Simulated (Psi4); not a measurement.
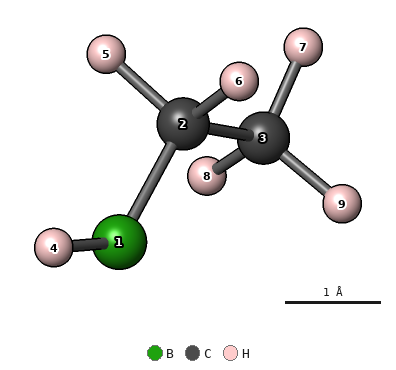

Fig. 1: The structure (ball-and-stick view, seen at a tilt; atoms are numbered from 1 in the order of the input). Bond lengths as drawn: B–C 1.54 Å, B–H 1.20 Å, C–C 1.52 Å and C–H 1.09 to 1.10 Å.

Run report: C$_{2}$H$_{6}$B, property calculation

C$_{2}$H$_{6}$B, multiplicity 2, computed with B3LYP/cc-pVTZ, UKS (Psi4 1.11).

The geometry comes from this level: PBE0-D4/def2-TZVP.

### The input (job.in)
```
memory 1600 MB

molecule mol {
  0 2
  B     -1.415300     0.517300    -0.623600
  C      0.077500     0.346900    -0.300600
  C      0.504700    -0.731500     0.688600
  H     -1.915600     1.307200    -1.370300
  H      0.580700     0.211000    -1.273200
  H      0.428600     1.341200     0.024500
  H      1.588300    -0.746200     0.828800
  H      0.197300    -1.721000     0.344100
  H      0.042200    -0.571000     1.664600
  symmetry c1
}

set reference uks
set puream true
set scf_type direct
set dft_radial_points 99
set dft_spherical_points 590
set ints_tolerance 1e-12
set maxiter 100

E, wfn = energy("b3lyp/cc-pVTZ", return_wfn=True)
oeprop(wfn, "DIPOLE", "QUADRUPOLE", "MULLIKEN_CHARGES", "LOWDIN_CHARGES")
```

Run as:
```bash
psi4 -i job.in -o job.out -n 1
```

### The program's output
```
Psi4 1.11 release

   => Loading Basis Set <=

    Name: CC-PVTZ
    Role: ORBITAL
    Keyword: BASIS

         ---------------------------------------------------------
                                   SCF
                              UKS Reference
                        1 Threads,   1525 MiB Core
         ---------------------------------------------------------

  ==> Geometry <==

    Molecular point group: c1
    Full point group: C1

    Geometry (in Angstrom), charge = 0, multiplicity = 2:

       Center              X                  Y                   Z               Mass
    ------------   -----------------  -----------------  -----------------  -----------------
         B           -1.228571838713     0.495385810924    -0.575149574452    11.009305360000
         C            0.264228161287     0.324985810924    -0.252149574452    12.000000000000
         C            0.691428161287    -0.753414189076     0.737050425548    12.000000000000
         H           -1.728871838713     1.285285810924    -1.321849574452     1.007825032230
         H            0.767428161287     0.189085810924    -1.224749574452     1.007825032230
         H            0.615328161287     1.319285810924     0.072950425548     1.007825032230
         H            1.775028161287    -0.768114189076     0.877250425548     1.007825032230
         H            0.384028161287    -1.742914189076     0.392550425548     1.007825032230
         H            0.228928161287    -0.592914189076     1.713050425548     1.007825032230

  Running in c1 symmetry.

  Rotational constants: A =      1.36494  B =      0.29265  C =      0.26410 [cm^-1]
  Rotational constants: A =  40919.81819  B =   8773.41263  C =   7917.37755 [MHz]
  Nuclear repulsion =   63.154065235926765

  Charge       = 0
  Multiplicity = 2
  Electrons    = 23
  Nalpha       = 12
  Nbeta        = 11

  ==> Algorithm <==

  SCF Algorithm Type is DIRECT.
  DIIS enabled.
  MOM disabled.
  Fractional occupation disabled.
  Guess Type is SAD.
  Energy threshold   = 1.00e-06
  Density threshold  = 1.00e-06
  Integral threshold = 1.00e-12

  ==> Primary Basis <==

  Basis Set: CC-PVTZ
    Blend: CC-PVTZ
    Number of shells: 66
    Number of basis functions: 174
    Number of Cartesian functions: 195
    Spherical Harmonics?: true
    Max angular momentum: 3

  ==> DFT Potential <==

   => LibXC <=

    Version 7.1.2

   => Composite Functional: B3LYP <=

    B3LYP Hyb-GGA Exchange-Correlation Functional

    Deriv               =              1
    GGA                 =           TRUE
    Meta                =          FALSE

    Exchange Hybrid     =           TRUE
    MP2 Hybrid          =          FALSE

   => Exchange Functionals <=

    0.0800   Slater exchange
    0.7200         Becke 88

   => Exact (HF) Exchange <=

    0.2000               HF

   => Correlation Functionals <=

    0.1900   Vosko, Wilk & Nusair (VWN5_RPA)
    0.8100   Lee, Yang & Parr

   => LibXC Density Thresholds  <==

    XC_HYB_GGA_XC_B3LYP:  1.00E-15

   => Molecular Quadrature <=

    Radial Scheme          =       TREUTLER
    Pruning Scheme         =           NONE
    Nuclear Scheme         =       TREUTLER

    Blocking Scheme        =         OCTREE
    BS radius alpha        =              1
    Pruning alpha          =              1
    Radial Points          =             99
    Spherical Points       =            590
    Total Points           =         499230
    Total Blocks           =           3553
    Max Points             =            256
    Max Functions          =            174
    Weights Tolerance      =       1.00E-15

   => Loading Basis Set <=

    Name: (CC-PVTZ AUX)
    Role: JKFIT
    Keyword: DF_BASIS_SCF

  Starting with a DF guess...

  ==> Integral Setup <==

  DFHelper Memory: AOs need 0.100 GiB; user supplied 0.100 GiB.
  SCF_SUBTYPE=INCORE selected. In-core MEM_DF algorithm will be used.
  Using in-core AOs.

  ==> MemDFJK: Density-Fitted J/K Matrices <==

    J tasked:                   Yes
    K tasked:                   Yes
    wK tasked:                   No
    Memory [MiB]:               102
    Algorithm:                 Core
    Schwarz Cutoff:           1E-12
    Mask sparsity (%):       1.3806
    Fitting Condition:        1E-10

   => Auxiliary Basis Set <=

  Basis Set: (CC-PVTZ AUX)
    Blend: CC-PVTZ-JKFIT
    Number of shells: 135
    Number of basis functions: 417
    Number of Cartesian functions: 498
    Spherical Harmonics?: true
    Max angular momentum: 4

  Cached 33.4% of DFT collocation blocks in 0.712 [GiB].

  Minimum eigenvalue in the overlap matrix is 9.1682632691E-04.
  Reciprocal condition number of the overlap matrix is 1.1583490747E-04.
    Using symmetric orthogonalization.

  ==> Pre-Iterations <==

  SCF Guess: Superposition of Atomic Densities via on-the-fly atomic UHF (no occupation information).

   -------------------------
    Irrep   Nso     Nmo
   -------------------------
     A        174     174
   -------------------------
    Total     174     174
   -------------------------

  ==> Iterations <==

                           Total Energy        Delta E     RMS |[F,P]|

   @DF-UKS iter SAD:  -103.95472160448753   -1.03955e+02   0.00000e+00
   @DF-UKS iter   1:  -104.21772954026595   -2.63008e-01   5.12610e-03 ADIIS/DIIS
   @DF-UKS iter   2:  -103.92085394844412    2.96876e-01   6.34191e-03 ADIIS/DIIS
   @DF-UKS iter   3:  -104.62117272986765   -7.00319e-01   4.55490e-04 ADIIS/DIIS
   @DF-UKS iter   4:  -104.62439277604366   -3.22005e-03   1.58465e-04 ADIIS/DIIS
   @DF-UKS iter   5:  -104.62482460401925   -4.31828e-04   4.20217e-05 DIIS
   @DF-UKS iter   6:  -104.62485384320378   -2.92392e-05   9.14311e-06 DIIS
   @DF-UKS iter   7:  -104.62485511215566   -1.26895e-06   3.67618e-06 DIIS
   @DF-UKS iter   8:  -104.62485532773960   -2.15584e-07   8.94618e-07 DIIS

  DF guess converged.

  ==> DirectJK: Integral-Direct J/K Matrices <==

    J tasked:                  Yes
    K tasked:                  Yes
    wK tasked:                  No
    Integrals threads:           1
    Screening Type:           CSAM
    Screening Cutoff:        1E-12
    Incremental Fock:           No

   @UKS iter   9:  -104.62482962580169   -1.04625e+02   2.20011e-06 DIIS
   @UKS iter  10:  -104.62482966616790   -4.03662e-08   1.49484e-07 DIIS
  Energy and wave function converged.

  ==> Post-Iterations <==

   Electrons on quadrature grid:
      Nalpha   =   11.9999999693 ; deviation = -3.066e-08
      Nbeta    =   10.9999999447 ; deviation = -5.533e-08
      Ntotal   =   22.9999999140 ; deviation = -8.599e-08

   @Spin Contamination Metric:   1.588905083E-03
   @S^2 Expected:                7.500000000E-01
   @S^2 Observed:                7.515889051E-01
   @S   Expected:                5.000000000E-01
   @S   Observed:                5.000000000E-01

    Orbital Energies [Eh]
    ---------------------

    Alpha Occupied:

       1A    -10.169296     2A    -10.167040     3A     -6.772404
       4A     -0.767949     5A     -0.636238     6A     -0.474513
       7A     -0.450160     8A     -0.427535     9A     -0.377361
      10A     -0.357676    11A     -0.334510    12A     -0.189620

    Alpha Virtual:

      13A     -0.061221    14A      0.041007    15A      0.075084
      16A      0.083381    17A      0.101995    18A      0.127633
      19A      0.129097    20A      0.160541    21A      0.162571
      22A      0.214051    23A      0.228057    24A      0.242684
      25A      0.255897    26A      0.256764    27A      0.284145
      28A      0.326619    29A      0.358906    30A      0.400205
      31A      0.402398    32A      0.428112    33A      0.442093
      34A      0.453625    35A      0.467887    36A      0.471605
      37A      0.473766    38A      0.485707    39A      0.515441
      40A      0.523211    41A      0.622957    42A      0.667908
      43A      0.708356    44A      0.744804    45A      0.749240
      46A      0.806694    47A      0.826233    48A      0.888265
      49A      0.934906    50A      0.941823    51A      0.993532
      52A      0.995007    53A      1.022196    54A      1.062702
      55A      1.066011    56A      1.078184    57A      1.108485
      58A      1.129665    59A      1.134693    60A      1.174545
      61A      1.194165    62A      1.222214    63A      1.264796
      64A      1.278353    65A      1.323496    66A      1.328192
      67A      1.335772    68A      1.369319    69A      1.430079
      70A      1.430393    71A      1.492868    72A      1.498557
      73A      1.539771    74A      1.559827    75A      1.657308
      76A      1.759812    77A      1.807799    78A      1.837163
      79A      1.882649    80A      1.914013    81A      1.950788
      82A      1.987732    83A      2.020173    84A      2.057611
      85A      2.108239    86A      2.157989    87A      2.305105
      88A      2.319478    89A      2.371556    90A      2.413826
      91A      2.444042    92A      2.491756    93A      2.498452
      94A      2.616141    95A      2.647507    96A      2.668672
      97A      2.753902    98A      2.793342    99A      2.825399
     100A      2.829818   101A      2.883906   102A      2.952901
     103A      2.984567   104A      3.014478   105A      3.026072
     106A      3.047329   107A      3.104759   108A      3.109300
     109A      3.142344   110A      3.209526   111A      3.229534
     112A      3.263254   113A      3.279399   114A      3.332212
     115A      3.348279   116A      3.425507   117A      3.438779
     118A      3.459853   119A      3.496934   120A      3.518280
     121A      3.528391   122A      3.594785   123A      3.603128
     124A      3.625510   125A      3.633424   126A      3.732687
     127A      3.757387   128A      3.805963   129A      3.818356
     130A      3.818450   131A      3.857184   132A      3.883550
     133A      3.936325   134A      3.981799   135A      4.014331
     136A      4.048792   137A      4.065170   138A      4.093384
     139A      4.118219   140A      4.155929   141A      4.189604
     142A      4.195124   143A      4.238297   144A      4.268755
     145A      4.356894   146A      4.358537   147A      4.388479
     148A      4.389844   149A      4.533382   150A      4.576080
     151A      4.603946   152A      4.708473   153A      4.794131
     154A      4.826726   155A      4.854239   156A      4.885594
     157A      4.922135   158A      4.937919   159A      4.994077
     160A      5.094972   161A      5.220595   162A      5.245751
     163A      5.312185   164A      5.346948   165A      5.355116
     166A      5.373738   167A      5.461818   168A      5.470853
     169A      5.880332   170A      5.886767   171A      5.921197
     172A      7.776582   173A     12.179915   174A     13.291045

    Beta Occupied:

       1A    -10.168855     2A    -10.166469     3A     -6.762276
       4A     -0.765294     5A     -0.632840     6A     -0.458041
       7A     -0.449301     8A     -0.422240     9A     -0.371698
      10A     -0.356840    11A     -0.328305

    Beta Virtual:

      12A     -0.053684    13A     -0.044604    14A      0.044725
      15A      0.076710    16A      0.083852    17A      0.102834
      18A      0.128430    19A      0.130622    20A      0.168631
      21A      0.181575    22A      0.217762    23A      0.235006
      24A      0.249721    25A      0.257725    26A      0.267463
      27A      0.300352    28A      0.327652    29A      0.370344
      30A      0.405761    31A      0.412920    32A      0.436001
      33A      0.454122    34A      0.456639    35A      0.471192
      36A      0.475615    37A      0.479398    38A      0.494998
      39A      0.526778    40A      0.531544    41A      0.627224
      42A      0.673702    43A      0.713808    44A      0.746876
      45A      0.759323    46A      0.812594    47A      0.831902
      48A      0.888928    49A      0.945367    50A      0.947956
      51A      0.995038    52A      1.006151    53A      1.028235
      54A      1.063506    55A      1.071625    56A      1.080392
      57A      1.111462    58A      1.135538    59A      1.140083
      60A      1.180986    61A      1.210073    62A      1.226516
      63A      1.271247    64A      1.279218    65A      1.326082
      66A      1.331365    67A      1.345168    68A      1.375297
      69A      1.436050    70A      1.436239    71A      1.502707
      72A      1.506840    73A      1.550032    74A      1.568089
      75A      1.664516    76A      1.795652    77A      1.841948
      78A      1.894080    79A      1.912566    80A      1.934979
      81A      1.972536    82A      2.022792    83A      2.027847
      84A      2.074287    85A      2.117353    86A      2.187162
      87A      2.308266    88A      2.325605    89A      2.375736
      90A      2.418531    91A      2.456157    92A      2.496960
      93A      2.502744    94A      2.619286    95A      2.652888
      96A      2.671743    97A      2.755848    98A      2.793938
      99A      2.830415   100A      2.831814   101A      2.884860
     102A      2.955551   103A      2.985102   104A      3.016271
     105A      3.027767   106A      3.048459   107A      3.109809
     108A      3.111091   109A      3.143834   110A      3.211422
     111A      3.230942   112A      3.273479   113A      3.282551
     114A      3.332237   115A      3.351708   116A      3.430798
     117A      3.439347   118A      3.462638   119A      3.498310
     120A      3.519646   121A      3.536751   122A      3.599628
     123A      3.607512   124A      3.629698   125A      3.636746
     126A      3.736698   127A      3.759821   128A      3.807861
     129A      3.819869   130A      3.821795   131A      3.861241
     132A      3.885668   133A      3.938133   134A      3.983052
     135A      4.015690   136A      4.050773   137A      4.068542
     138A      4.097747   139A      4.118393   140A      4.160014
     141A      4.193064   142A      4.197486   143A      4.240095
     144A      4.270486   145A      4.358406   146A      4.360896
     147A      4.393633   148A      4.394743   149A      4.538722
     150A      4.581789   151A      4.614154   152A      4.709896
     153A      4.795783   154A      4.827154   155A      4.859373
     156A      4.889225   157A      4.923443   158A      4.941859
     159A      4.996005   160A      5.096752   161A      5.221735
     162A      5.247112   163A      5.313224   164A      5.347094
     165A      5.356323   166A      5.374136   167A      5.462716
     168A      5.472041   169A      5.880510   170A      5.887137
     171A      5.922264   172A      7.790557   173A     12.181841
     174A     13.291686

    Final Occupation by Irrep:
              A
    DOCC [    11 ]
    SOCC [     1 ]
    NA   [    12 ]
    NB   [    11 ]

  @UKS Final Energy:  -104.62482966616790

   => Energetics <=

    Nuclear Repulsion Energy =             63.1540652359267654
    One-Electron Energy =                -263.5769304579720256
    Two-Electron Energy =                 109.6542163864667856
    DFT Exchange-Correlation Energy =     -13.8561808305894250
    Empirical Dispersion Energy =           0.0000000000000000
    VV10 Nonlocal Energy =                  0.0000000000000000
    Total Energy =                       -104.6248296661678978

  UHF NO Occupations:
  HONO-2 :   10  A 1.9998953
  HONO-1 :   11  A 1.9994164
  HONO-0 :   12  A 1.0000000
  LUNO+0 :   13  A 0.0005836
  LUNO+1 :   14  A 0.0001047
  LUNO+2 :   15  A 0.0000559
  LUNO+3 :   16  A 0.0000447

Computation Completed

Properties will be evaluated at   0.000000,   0.000000,   0.000000 [a0]

Properties computed using the SCF density matrix

 Multipole Moments:

 ------------------------------------------------------------------------------------
     Multipole            Electronic (a.u.)      Nuclear  (a.u.)        Total (a.u.)
 ------------------------------------------------------------------------------------

 L = 1.  Multiply by 2.5417464519 to convert [e a0] to [Debye]
 Dipole X            :         -2.6487789            3.0858239            0.4370451
 Dipole Y            :          0.8704054           -0.7633102            0.1070953
 Dipole Z            :         -1.0680388            1.0258563           -0.0421824
 Magnitude           :                                                    0.4519482

 ------------------------------------------------------------------------------------

	total time  =         73 seconds =       1.22 minutes

Properties will be evaluated at   0.000000,   0.000000,   0.000000 [a0]
OEProp: No title given, name of density matrix used for the following properties is 'SCF alpha density'

 Multipole Moments:

 ------------------------------------------------------------------------------------
     Multipole            Electronic (a.u.)      Nuclear  (a.u.)        Total (a.u.)
 ------------------------------------------------------------------------------------

 L = 1.  Multiply by 2.5417464519 to convert [e a0] to [Debye]
 Dipole X            :         -2.6487789            3.0858239            0.4370451
 Dipole Y            :          0.8704054           -0.7633102            0.1070953
 Dipole Z            :         -1.0680388            1.0258563           -0.0421824
 Magnitude           :                                                    0.4519482

 L = 2.  Multiply by 1.3450342976 to convert [e a0^2] to [Debye ang]
 Quadrupole XX       :        -82.6205155           64.7843427          -17.8361728
 Quadrupole XY       :         32.4336016          -32.4507366           -0.0171349
 Quadrupole XZ       :        -34.9147544           34.5727893           -0.3419651
 Quadrupole YY       :        -60.8693577           45.2598629          -15.6094948
 Quadrupole YZ       :         34.4901854          -33.7683365            0.7218489
 Quadrupole ZZ       :        -59.7496912           44.3017271          -15.4479641
 Traceless XX        :        -14.8739940           13.3356985           -1.5382955
 Traceless YY        :          6.8771637           -6.1887813            0.6883824
 Traceless ZZ        :          7.9968303           -7.1469172            0.8499131

 ------------------------------------------------------------------------------------
  Mulliken Charges: (a.u.)
   Center  Symbol    Alpha    Beta     Spin     Total
       1     B     2.99516  2.07281  0.92235 -0.06796
       2     C     3.08552  3.08322  0.00230 -0.16874
       3     C     3.13960  3.13639  0.00321 -0.27598
       4     H     0.49635  0.46872  0.02763  0.03493
       5     H     0.46086  0.44387  0.01699  0.09526
       6     H     0.46084  0.44388  0.01696  0.09527
       7     H     0.45374  0.45134  0.00240  0.09493
       8     H     0.45397  0.44989  0.00407  0.09614
       9     H     0.45396  0.44989  0.00408  0.09615

   Total alpha = 12.00000, Total beta = 11.00000, Total charge = -0.00000

  Lowdin Charges: (a.u.)
   Center  Symbol    Alpha    Beta     Spin     Total
       1     B     2.92728  2.09512  0.83215 -0.02240
       2     C     3.01695  2.94810  0.06885  0.03495
       3     C     2.95230  2.93876  0.01354  0.10894
       4     H     0.55749  0.51132  0.04617 -0.06881
       5     H     0.50136  0.48613  0.01523  0.01251
       6     H     0.50134  0.48613  0.01521  0.01253
       7     H     0.51622  0.51439  0.00183 -0.03061
       8     H     0.51353  0.51002  0.00351 -0.02354
       9     H     0.51353  0.51002  0.00351 -0.02355

  Total alpha = 12.00000, Total beta = 11.00000, Total charge = -0.00000

    Psi4 run time: 0:01:13.28
```

### Summary

| quantity | value |
| --- | --- |
| outcome | converged |
| total energy | −104.624830 hartree |
| basis functions | 174 |
| ⟨S²⟩ | 0.752 |
| dipole moment | 1.15 D |
| hardware | 1 thread of AMD EPYC (Zen 3), 24 GiB of memory available, shared host |
| wall time | 75 s |
| peak memory | 1.1 GiB |
